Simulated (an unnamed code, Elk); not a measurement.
# Bonding as seen by X-rays: TaBeC

Structure refinements treat a crystal as free atoms side by side. For a made-up structure of TaBeC (cell and positions from a PBEsol relaxation) the runs below show what the calculated density changes in F(hkl).

Calculated with Elk 11.2.3 (patched build); DFT, PBE, all-electron APW+lo, Dirac cores, scalar-relativistic bands, static density, no spin.

The structure was built from a prototype and need not be the compound's stable phase.

**1. The starting structure**

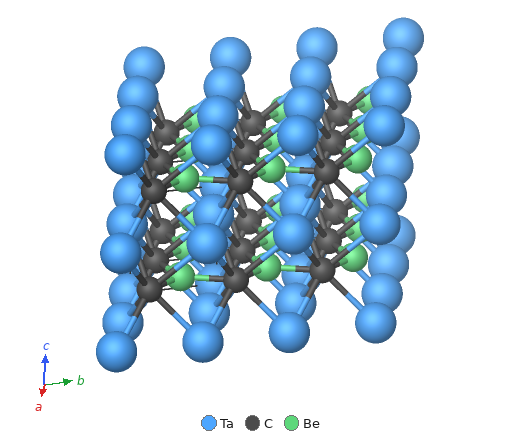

The starting structure, seen slightly off an axis (tantalum blue, carbon dark grey, beryllium green). 3×3×2 cells are drawn. Bonds to atoms that aren't drawn are left out. Some periodic images of atoms are drawn too.

**2. Ground state and structure factors**

An all-electron density is needed, since X-rays see the cores too. Task 0 finds the density and task 195 Fourier-transforms it; tshift is off so that phases refer to the origin typed.

elk.in reads:

```
tasks
  0
  195

xctype
  20

spinpol
  .false.

rgkmax
  7.0

gmaxvr
  14.0

lmaxo
  7

lmaxapw
  8

swidth
  0.002

tshift
  .false.

ramdisk
  .false.

hmaxvr
  5.5

maxscl
  120

epspot
  1e-06

sppath
  './'

avec
  5.83592935555 -0.00000000000 -0.00000000000
  -2.91796467778 5.05406307660 0.00000000000
  -0.00000000000 0.00000000000 6.27284952937

atoms
  3
  'Ta.in'
  1
  0.0000000000 0.0000000000 -0.0000000000   0.000000 0.000000 0.000000
  'C.in'
  1
  0.6666666667 0.3333333333 0.5000000000   0.000000 0.000000 0.000000
  'Be.in'
  1
  0.3333333333 0.6666666667 0.5000000000   0.000000 0.000000 0.000000

ngridk
  8 8 7
```

On the command line:

```console
OMP_NUM_THREADS=4 elk
```

Numbers of over 12 decimals in the logs are rounded to 6 here.

Log:

```text
┌─────────────────────────┐
│ Elk code version 11.2.3 │
└─────────────────────────┘

All units are atomic (Hartree, Bohr, etc.)

┌─────────────────────────────────────────────────┐
│ Ground-state run starting from atomic densities │
└─────────────────────────────────────────────────┘

Lattice vectors :
   5.835929356      -0.000000000      -0.000000000
  -2.917964678       5.054063077       0.000000000
  -0.000000000       0.000000000       6.272849529

Reciprocal lattice vectors :
   1.076638342      0.6215974368       0.000000000
   0.000000000       1.243194874       0.000000000
   0.000000000       0.000000000       1.001647701

Unit cell volume      :    185.0186696
Brillouin zone volume :    1.340676668

Muffin-tin inner radius fraction :   0.1000000000E-01

Nuclei treated as point charges

Species : 1 (Ta)
 parameters loaded from : Ta.in
 name : tantalum
 nuclear charge    :   -73.00000000
 electronic charge :    73.00000000
 atomic mass :    329847.8435
 muffin-tin radius :    2.800000000
 number of radial points in muffin-tin :   1393
 inner part over the whole radius :   0.9923388882E-02
 number on inner part of muffin-tin    :    999
 approximate nuclear radius :   0.1005189763E-03
 number of mesh points to nuclear radius :    519
 atomic positions (lattice), magnetic fields (Cartesian) :
  1 :   0.00000000  0.00000000  0.00000000    0.00000000  0.00000000  0.00000000

Species : 2 (C)
 parameters loaded from : C.in
 name : carbon
 nuclear charge    :   -6.000000000
 electronic charge :    6.000000000
 atomic mass :    21894.16674
 muffin-tin radius :    1.659687692
 number of radial points in muffin-tin :    593
 inner part over the whole radius :   0.9925696437E-02
 number on inner part of muffin-tin    :    405
 approximate nuclear radius :   0.4747601631E-04
 number of mesh points to nuclear radius :    167
 atomic positions (lattice), magnetic fields (Cartesian) :
  1 :   0.66666667  0.33333333  0.50000000    0.00000000  0.00000000  0.00000000

Species : 3 (Be)
 parameters loaded from : Be.in
 name : beryllium
 nuclear charge    :   -4.000000000
 electronic charge :    4.000000000
 atomic mass :    16428.20280
 muffin-tin radius :    1.659687692
 number of radial points in muffin-tin :    593
 inner part over the whole radius :   0.9844665186E-02
 number on inner part of muffin-tin    :    402
 approximate nuclear radius :   0.4290726161E-04
 number of mesh points to nuclear radius :    156
 atomic positions (lattice), magnetic fields (Cartesian) :
  1 :   0.33333333  0.66666667  0.50000000    0.00000000  0.00000000  0.00000000

Total number of atoms per unit cell :    3
Total muffin-tin volume :    130.2522301
 ratio of muffin-tin to unit cell volume :   0.7039950635

Spin treatment :
 spin-unpolarised

Number of Bravais lattice symmetries :   24
Number of crystal symmetries         :   12
Crystal has no inversion symmetry
Complex Hermitian eigensolver will be used

k-point grid :      8     8     7
k-point offset :    0.000000000       0.000000000       0.000000000
k-point set is reduced with full crystal symmetry group
Total number of k-points :       60

Muffin-tin radius times maximum |G+k| :    7.000000000
 using average radius
Maximum |G+k| for APW functions       :    3.431722796
Maximum (1/2)|G+k|²                   :    5.888360673
Maximum |G| for potential and density :    14.00000000
Constant for pseudocharge density :   10
 order of it for each species :   17  17  17
 order of it for pair densities of each species (exact exchange by exxq0 0: 18) :   17   5   5
Radial integration step length :    1

G-vector grid sizes :     27    27    28
Number of G-vectors :     8517

Maximum angular momentum used for
 APW functions            :    8
 outer part of muffin-tin :    7
 inner part of muffin-tin :    2

Total nuclear charge    :   -83.00000000
Total core charge       :    50.00000000
Total valence charge    :    33.00000000
Total excess charge     :    0.000000000
Total electronic charge :    83.00000000

[...]
correlation                 :     -4.782885
 electron entropic           :    -0.58190306837277E-03
 total energy                :     -15681.290207127

Density of states at Fermi energy :    46.70940883
 (states/Hartree/unit cell)

Estimated indirect band gap :   0.2281628786E-03
 from k-point 38 to k-point 34
Estimated direct band gap   :   0.1727507901E-01
 at k-point 10

Charges :
 core                        :    50.00000000
 valence                     :    33.00000000
 interstitial                :    3.031567494
 muffin-tins (core leakage)
  species : 1 (Ta)
   atom 1                    :    71.47118147     ( -0.1293924612E-06)
  species : 2 (C)
   atom 1                    :    5.420199371     (  0.1227590870E-04)
  species : 3 (Be)
   atom 1                    :    3.077051665     (  0.2549846050E-02)
 total in muffin-tins        :    79.96843251
 total calculated charge     :    82.99636945
 total charge                :    83.00000000
 error                       :   0.3630548893E-02

RMS change in Kohn-Sham potential (target) :    4.294485953     (  0.1000000000E-05)
Absolute change in total energy (target)   :    1.888954951     (  0.1000000000E-03)

[... loops 3 to 16 left out ...]

┌──────────────────┐
│ Loop number : 17 │
└──────────────────┘

Energies :
 Fermi                       :     0.510254
 sum of occupied eigenvalues :     -9578.1162339194
 electron kinetic            :      17594.674559086
 core electron kinetic       :      16998.671543280
 Coulomb                     :     -32947.623726651
 Coulomb potential           :     -26746.418391965
 nuclear-nuclear             :     -1437.6696912345
 electron-nuclear            :     -36302.825688119
 Hartree                     :      4792.8716527028
 Madelung                    :     -19574.414530668
 xc potential                :     -426.37240104011
 exchange                    :     -321.25303369607
 correlation                 :     -4.798657
 electron entropic           :    -0.36155251271241E-03
 total energy                :     -15679.001220255

Density of states at Fermi energy :    27.72458304
 (states/Hartree/unit cell)

Estimated indirect band gap :   0.1475037666E-02
 from k-point 37 to k-point 10
Estimated direct band gap   :   0.9651229277E-02
 at k-point 37

Charges :
 core                        :    50.00000000
 valence                     :    33.00000000
 interstitial                :    2.921875138
 muffin-tins (core leakage)
  species : 1 (Ta)
[...]
species : 2 (C)
[...]
species : 3 (Be)
[...]
total in muffin-tins        :    80.07812486
 total calculated charge     :    82.99646216
 total charge                :    83.00000000
 error                       :   0.3537842470E-02

RMS change in Kohn-Sham potential (target) :   0.1350327810E-06 (  0.1000000000E-05)
Absolute change in total energy (target)   :   0.4589910532E-06 (  0.1000000000E-03)

Convergence targets achieved

┌──────────────────┐
│ Loop number : 18 │
└──────────────────┘

Energies :
 Fermi                       :     0.510254
 sum of occupied eigenvalues :     -9578.1162338993
 electron kinetic            :      17594.674559904
 core electron kinetic       :      16998.671544109
 Coulomb                     :     -32947.623727228
 Coulomb potential           :     -26746.418392316
 nuclear-nuclear             :     -1437.6696912345
 electron-nuclear            :     -36302.825688917
 Hartree                     :      4792.8716529236
 Madelung                    :     -19574.414531069
 xc potential                :     -426.37240148758
 exchange                    :     -321.25303370055
 correlation                 :     -4.798657
 electron entropic           :    -0.36155250841391E-03
 total energy                :     -15679.001220018

Density of states at Fermi energy :    27.72458249
 (states/Hartree/unit cell)

Estimated indirect band gap :   0.1475036522E-02
 from k-point 37 to k-point 10
Estimated direct band gap   :   0.9651227605E-02
 at k-point 37

Charges :
 core                        :    50.00000000
 valence                     :    33.00000000
 interstitial                :    2.921875134
 muffin-tins (core leakage)
  species : 1 (Ta)
   atom 1                    :    72.23121075     ( -0.1459196568E-06)
  species : 2 (C)
   atom 1                    :    4.901179389     (  0.1240049183E-04)
  species : 3 (Be)
   atom 1                    :    2.945734731     (  0.2562446085E-02)
 total in muffin-tins        :    80.07812487
 total calculated charge     :    82.99646216
 total charge                :    83.00000000
 error                       :   0.3537842418E-02

┌──────────────────────────────┐
│ Self-consistent loop stopped │
└──────────────────────────────┘

Warning : core states of species 3 leak from the muffin-tin :   0.2562446085E-02

Wrote STATE.OUT
```

Run time: 16 s. Hardware: 4 threads of Arm Neoverse V2, shared host; peak memory 0.16 GiB; 50 s of CPU time.

SFACRHO.OUT:

```text

h k l indices transformed by vhmat matrix:
   1.000000000       0.000000000       0.000000000    
   0.000000000       1.000000000       0.000000000    
   0.000000000       0.000000000       1.000000000    

      h      k      l  multipl.   |H|            Re(F)            Im(F)           |F|

      0      0      0      1   0.0000000       82.999999     -0.26013454E-17   82.999999    
      0      0     -1      2   1.0016477       57.984069      0.16065406E-14   57.984069    
     -1      0      0      3   1.2431949       59.224317       1.3589618       59.239906    
     -1      1      0      3   1.2431949       59.224317      -1.3589618       59.239906    
      1      0      1      6   1.5965061       61.270857       1.1194852       61.281083    
      1     -1     -1      6   1.5965061       61.270857      -1.1194852       61.281083    
      0      0     -2      2   2.0032954       58.878123     -0.26949081E-14   58.878123    
      2     -1      0      6   2.1532767       57.084096      0.42154387E-09   57.084096    
     -1      0     -2      6   2.3576951       49.355069      0.48499191       49.357452    
      0     -1     -2      6   2.3576951       49.355069     -0.48499191       49.357452    
      1     -2      1     12   2.3748471       47.380356     -0.37994363E-09   47.380356    
      0      2      0      3   2.4863897       48.290173     -0.37272883       48.291611    
     -2      2      0      3   2.4863897       48.290173      0.37272883       48.291611    
      2      0      1      6   2.6805656       49.921881     -0.35016315       49.923109    
      0      2     -1      6   2.6805656       49.921881      0.35016315       49.923109    
     -2      1     -2     12   2.9410530       49.228627     -0.29514810E-09   49.228627    
      0      0      3      2   3.0049431       42.251019     -0.47641135E-14   42.251019    
      0      2     -2      6   3.1930121       42.377866     -0.30183621       42.378941
```

Elk indexes on the primitive cell of elk.in and gives |H| = 4π sin θ/λ in inverse bohr. Below, one row stands for each form hkl of the conventional cell (m members, Friedel mates merged), F is for one primitive cell and the density is static (no thermal factor). Free-atom factors are Waasmaier and Kirfel's, and R is Σm||F|−|F'||/Σm|F|.

```
hkl   m  sin θ/λ (Å⁻¹)  abs F, DFT  neutral atoms   diff.  abs of complex diff.
001   2          0.151      57.984         58.401  -0.417                 0.417
100   6          0.187      59.240         59.637  -0.398                 0.398
101  12          0.240      61.281         61.357  -0.076                 0.116
002   2          0.301      58.878         58.931  -0.053                 0.053
110   6          0.324      57.084         57.236  -0.151                 0.151
102  12          0.354      49.357         49.404  -0.046                 0.047
111  12          0.357      47.380         47.384  -0.004                 0.004
200   6          0.374      48.292         48.249  +0.043                 0.069
201  12          0.403      49.923         50.005  -0.081                 0.082
112  12          0.442      49.229         49.279  -0.051                 0.051
003   2          0.452      42.251         42.255  -0.004                 0.004
202  12          0.480      42.379         42.404  -0.025                 0.031
103  12          0.489      45.000         45.041  -0.041                 0.048
210  12          0.495      41.647         41.681  -0.034                 0.038
```

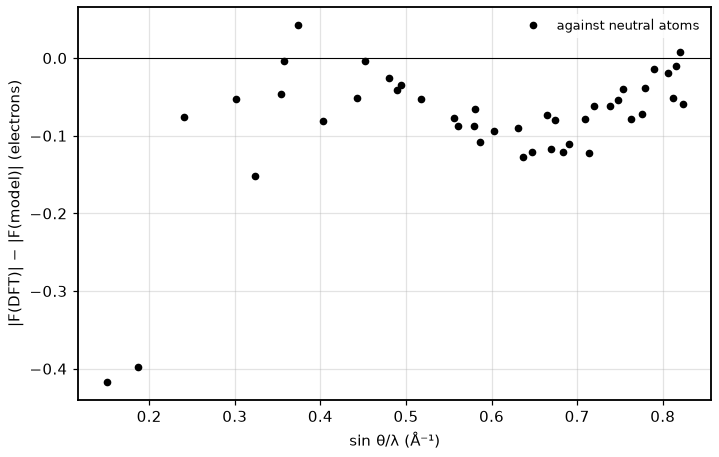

Difference between the calculated structure factors and the independent-atom ones.

**3. The highest occupied states alone**

An energy window below the Fermi level keeps the highest occupied states, to see at which angles they scatter; shallow core shells can lie inside it and anion s states outside. No new self-consistency is needed.

elk.in, as its differences from that of step 2:

```diff
@@ -1,3 +1,2 @@
 tasks
-  0
   195
@@ -40,2 +39,5 @@
 
+wsfac
+  0.069260 0.810250
+
 sppath
```

On the command line:

```console
OMP_NUM_THREADS=4 elk
```

Log:

```text
┌─────────────────────────────────┐
│ Elk code version 11.2.3 started │
└─────────────────────────────────┘

Info(readinput): the functional depends on the density's gradient
 muffin-tin radial points multiplied by    2.00000
 (not where nrmtscf is given)

┌────────────────────┐
│ Current task : 195 │
└────────────────────┘
Info(checkmt): changed muffin-tin radius of species 2 (C) from   1.8000 to   1.6597
Info(checkmt): changed muffin-tin radius of species 3 (Be) from   1.8000 to   1.6597

Info(sfacrho): density structure factors written to SFACRHO.OUT

 Energy window :   0.6926000000E-01  0.8102500000

┌──────────────────┐
│ Elk code stopped │
└──────────────────┘
```

The job ended after 2.7 s (4 threads; peak memory 0.16 GiB; 4.3 s of CPU time).

States within 12 eV below the Fermi level hold 9.00 electrons; any levels below the window count with the cores. Their amplitudes can exceed the total, where window and core parts have opposite phase:

```
hkl  sin θ/λ (Å⁻¹)  abs F, window  abs F, all
001          0.151          0.830      57.984
100          0.187          0.789      59.240
101          0.240          0.966      61.281
002          0.301          0.517      58.878
110          0.324          0.320      57.084
102          0.354          0.251      49.357
111          0.357          0.172      47.380
200          0.374          0.136      48.292
201          0.403          0.123      49.923
112          0.442          0.029      49.229
```

[end of part 1 of 2]

[Logs are printed without paths, hosts, clocks, repeated set-up lines and the standing remarks that a program may print on its own settings, such as how far it seeks lower states.]

[Hosts, paths, dates, database ids (printed as entryN), source tags and the programs' standing remarks are cut or masked in the printed files.]
